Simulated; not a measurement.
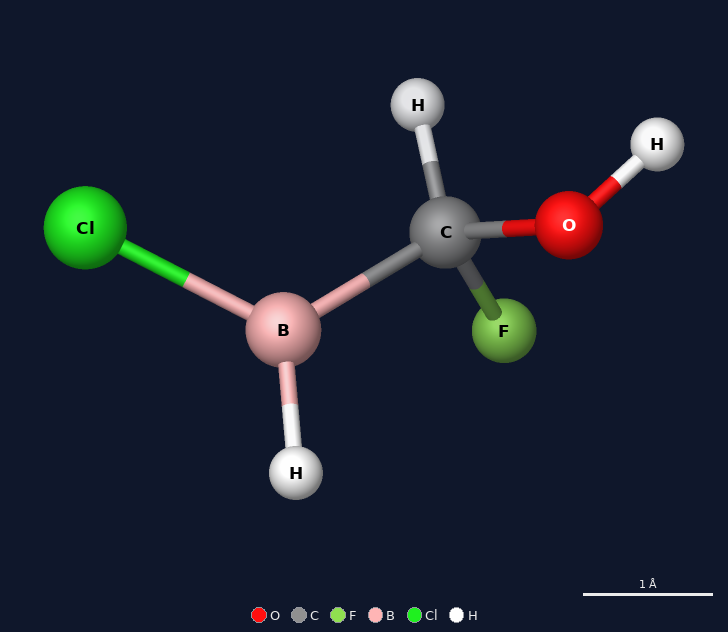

The picture shows the input geometry.

The calculation was set up as follows.

```yaml
crystal:
  periodic: [false, false, false]
  atoms:
    - {symbol: O, position_ang: [-0.045544, 0.346895, 1.395699]}
    - {symbol: C, position_ang: [0.458898, 0.058770, 0.147328]}
    - {symbol: F, position_ang: [1.315070, -1.045417, 0.209214]}
    - {symbol: B, position_ang: [-0.767165, -0.356727, -0.774672]}
    - {symbol: Cl, position_ang: [-1.105675, 0.541101, -2.217197]}
    - {symbol: H, position_ang: [0.620530, 0.802361, 1.920178]}
    - {symbol: H, position_ang: [1.073178, 0.877479, -0.246575]}
    - {symbol: H, position_ang: [-1.457192, -1.281562, -0.489875]}
basis:
  gaussian: {orbitals: def2-SVP}
hamiltonian: {xc: {name: PBE}}
md: {timestep: 0.5 fs, n_steps: 30, ensemble: nvt_langevin, temperature: 1500, initial_velocities: maxwell_boltzmann, friction: 0.01, seed: 645}
```

Command:

```sh
dft run in.yaml --threads 2 --pin off --events-out ev --progress --plain --max-ram 4352MiB
```

Result (its end):

```
mean field -19027.54824876 eV, -699.2495008065 hartree, gradient 1.3e-5 eV, S^2 0.000000; 1 other end points of the search recorded, 0 dependent functions left out
the calculation of the forces begins
reference -19027.54827631 eV, -699.2495018188 hartree; 24, 24 occupied and 65, 65 virtual orbitals, 972 factors
md step    30: t =    15.00 fs  T =  1152.4 K  F+E_penalty+E_count = -19027.54824876 eV  E_kin = 1.191716 eV  (28 SCF iters)
Total energy: -19027.54827631 eV, -699.2495018188 hartree
Atom 0 at    -0.199927     0.195614     1.486022 Å, force    -0.331403     0.196369     0.747154 eV/Å
Atom 1 at     0.361891     0.083657     0.246179 Å, force     0.326918    -0.767733     0.122157 eV/Å
Atom 2 at     1.267101    -0.993883     0.182230 Å, force     0.561090    -0.696726     0.094664 eV/Å
Atom 3 at    -0.757826    -0.347291    -0.734934 Å, force    -2.237851     1.116746     0.240753 eV/Å
Atom 4 at    -1.036429     0.518045    -2.263608 Å, force     0.281799    -0.676237     0.330204 eV/Å
Atom 5 at     0.346092     0.765575     2.064961 Å, force     0.024380    -0.124323    -0.138737 eV/Å
Atom 6 at     0.946088     0.942155    -0.013571 Å, force     0.758962     1.331875    -0.442747 eV/Å
Atom 7 at    -1.716248    -0.873124    -0.125843 Å, force     0.616105    -0.379971    -0.953448 eV/Å
Dipole moment:     0.146187     0.381973     0.172859 e Å
```

The calculation finished and met its thresholds.

The run behind this (8 atoms in its input) took 37 s of wall time on 2 threads of Arm Neoverse V2. The host was shared, and the program was a development build.
